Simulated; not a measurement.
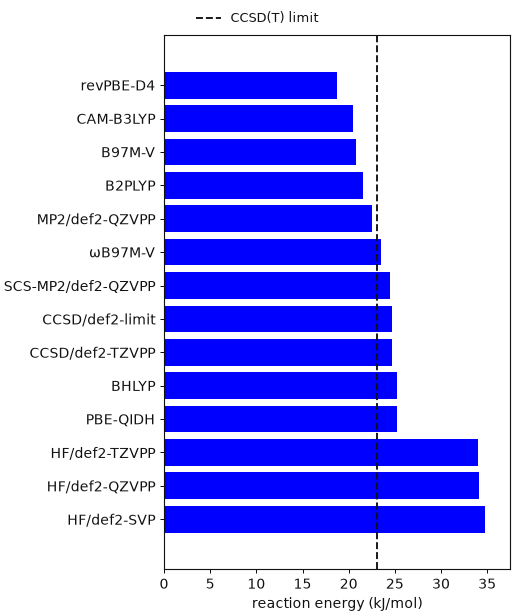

Electronic reaction energy of InSi₂NH₈ ([SiH3][N]([SiH3])[InH2]) + C₃H₉N (CCNC) → C₃H₁₀InN (CC[N](C)[InH2]) + Si₂NH₇ ([SiH3]N[SiH3]) (SMILES in brackets) at several levels (functionals in def2-TZVPP unless a basis is named), isolated molecules at PBE0-D4 triple-zeta geometries, minima by their frequencies, no zero-point or thermal terms. The line is frozen-core CCSD(T) at the basis limit (MP2 extrapolated from triple and quadruple zeta, plus CCSD(T) less MP2 in a smaller set). B2PLYP and PBE-QIDH hold a correlation term that converges slowly with the basis, so part of the distance to the limit is basis error. No dispersion term is added to CAM-B3LYP, B2PLYP, BHLYP and PBE-QIDH. The distance of MP2/def2-QZVPP, SCS-MP2/def2-QZVPP, CCSD/def2-TZVPP and HF/def2-SVP to the limit includes basis error. Core potentials past Kr.

Question: Which level comes closest to the line (CCSD(T) limit), and which misses most?

Answer: Closest ωB97M-V (23.5 kJ/mol), against 23.1 kJ/mol; farthest HF/def2-SVP (34.7 kJ/mol).

Question: What range do the values span, the line included?

Answer: From 18.7 kJ/mol (revPBE-D4) to 34.7 kJ/mol (HF/def2-SVP).

Caveats: outer-core shells are correlated without core-valence functions, which makes the correlated values less sure; spin-orbit coupling is left out, and with In it can shift these values; one conformer of each flexible molecule.
